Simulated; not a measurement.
# The band structure of Zr₂CO₂

A single layer of Zr₂CO₂ with a hexagonal cell, 4.6 Å from its lowest to its highest nuclei, with a = 3.307 Å in the plane. These bands were computed with PBE and spin–orbit coupling (a plane-wave cutoff of 420 eV and 9 × 9 × 1 k-points). Dots are the computed points. Zero is the top of the valence band.

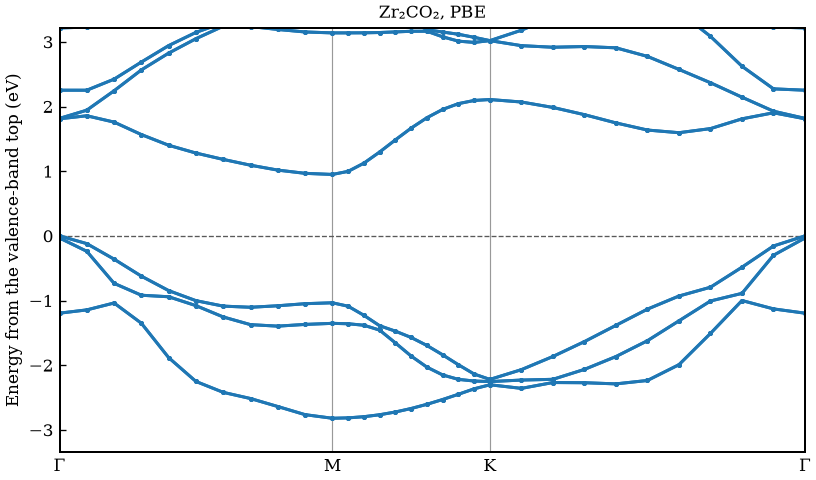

**Where on the path does the valence band peak?** At Γ.

**Where does the lowest empty state lie?** At M.

**Is the gap on this path direct, and how large is it?** Indirect, 0.95 eV; the smallest vertical gap is 1.81 eV.

Gaps from PBE tend to fall short of measured ones, often by a third or more.

Measured cost: 14 s on 1 × NVIDIA H100 80GB HBM3 (shared by up to 6 runs) with 3 threads of AMD EPYC 7R13 (Zen 3), shared host (SCF and bands, PBE, spin-orbit, Zr2CO2, 5 atoms, k-mesh 9×9×1, cutoff 420 eV).
